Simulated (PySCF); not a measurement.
FrSe (doublet)

```xyz
2

Fr    0.0000    0.0000   -0.8621
Se    0.0000    0.0000    2.4059
```

These are results of PySCF, PBE0/cc-pVTZ-DK/X2C, spin-free X2C-1e, Gaussian nucleus, at a bond length of 3.268 Å, not measurements.

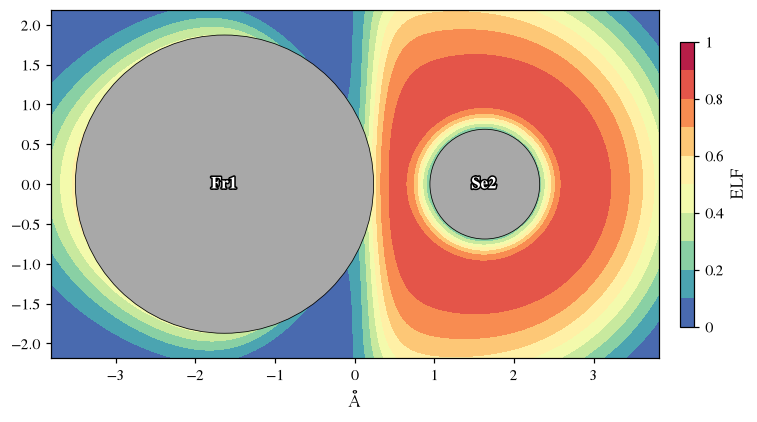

Figure 1. ELF on a plane that holds the molecular axis. Grey discs cover the atomic cores.

> What do the fields say about this system?

Atoms in the plane: Fr and Se. Fr–Se (3.27 Å): the ELF peaks at about 0.85 in the valence shell of Se, 1.1 Å from its nucleus, and is about 0.20 at the midpoint.

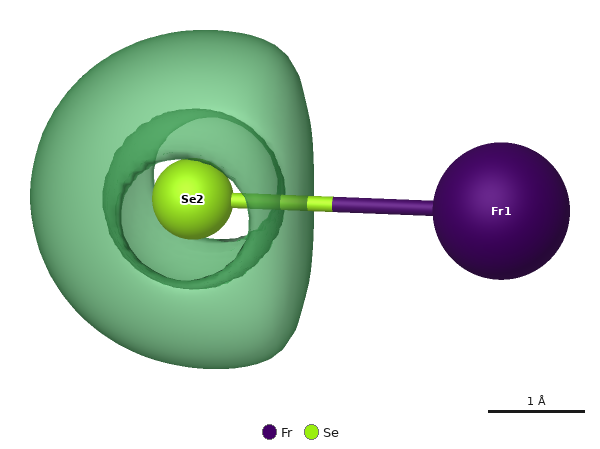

Figure 2. Isosurface of the electron localisation function at 0.75 (green), seen from one side. Only the valence region is drawn (cores and ρ < 0.01 e/Å³ removed).

> What do the ELF domains correspond to?

At this value the surface marks out one region wrapped around Se (its valence shell).
